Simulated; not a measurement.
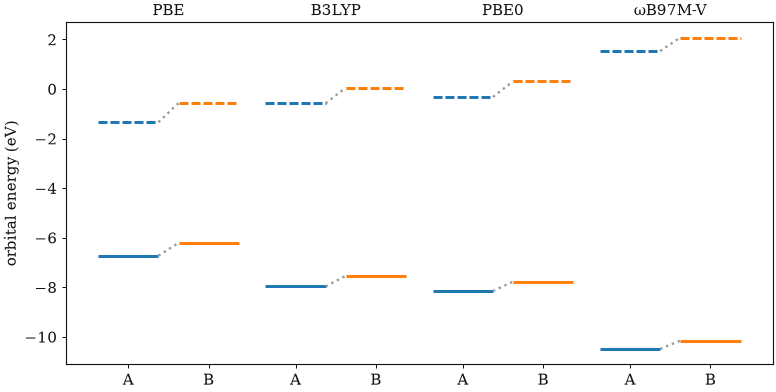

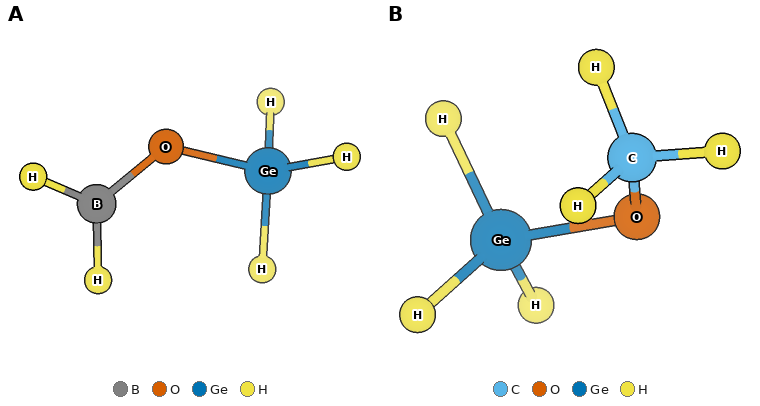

One change: A, BGeH₅O (SMILES B[O][GeH3]), becomes B, CH₆GeO (SMILES C[O][GeH3]). BH₂ on O is replaced by CH₃. HOMO (solid) and LUMO (dashed) computed in def2-TZVPP at PBE0-D4/def2-TZVP geometries, both minima by their frequencies, gas phase. Empty levels above zero depend strongly on the basis.

### What does the change do to HOMO and LUMO?

PBE: the HOMO rises by 0.51 eV, the LUMO rises by 0.77 eV, and the separation goes from 5.39 to 5.64 eV. B3LYP: the HOMO rises by 0.43 eV, the LUMO rises by 0.63 eV, and the separation goes from 7.39 to 7.59 eV. PBE0: the HOMO rises by 0.38 eV, the LUMO rises by 0.63 eV, and the separation goes from 7.83 to 8.08 eV. ωB97M-V: the HOMO rises by 0.34 eV, the LUMO rises by 0.55 eV, and the separation goes from 12.02 to 12.23 eV.

### Do the functionals agree on the effect?

They agree on the direction for both levels; the HOMO shift lies between 0.34 and 0.51 eV and the LUMO shift between 0.55 and 0.77 eV, while the separations themselves differ by up to 6.6 eV between functionals.
